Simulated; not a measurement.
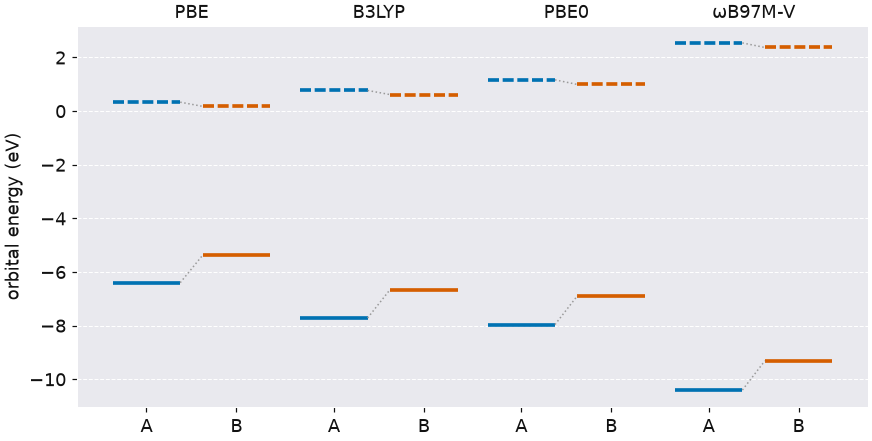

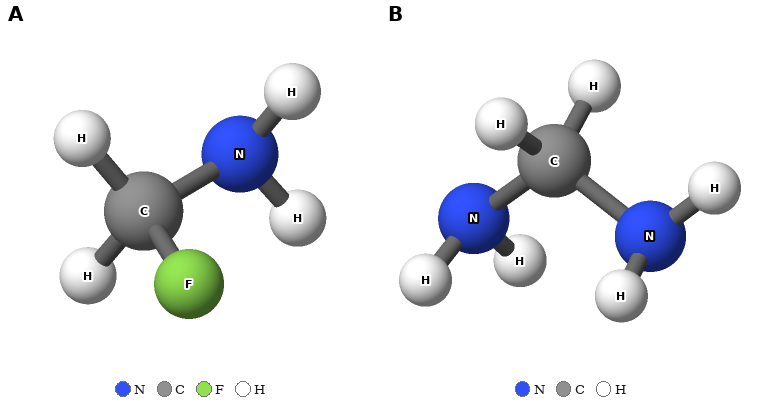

One change: A, CH₄FN (SMILES NCF), becomes B, CH₆N₂ (SMILES NCN). F on C is replaced by NH₂. HOMO (solid) and LUMO (dashed) computed in def2-TZVPP at PBE0-D4/def2-TZVP geometries, both minima by their frequencies, gas phase. Empty levels above zero depend strongly on the basis.

### What does the change do to HOMO and LUMO?

PBE: the HOMO rises by 1.03 eV, the LUMO falls by 0.16 eV, and the separation goes from 6.73 to 5.55 eV. B3LYP: the HOMO rises by 1.06 eV, the LUMO falls by 0.15 eV, and the separation goes from 8.49 to 7.27 eV. PBE0: the HOMO rises by 1.08 eV, the LUMO falls by 0.17 eV, and the separation goes from 9.13 to 7.88 eV. ωB97M-V: the HOMO rises by 1.09 eV, the LUMO falls by 0.17 eV, and the separation goes from 12.95 to 11.69 eV.

### Do the functionals agree on the effect?

They agree on the direction for both levels; the HOMO shift lies between 1.03 and 1.09 eV and the LUMO shift between −0.17 and −0.15 eV, while the separations themselves differ by up to 6.2 eV between functionals.
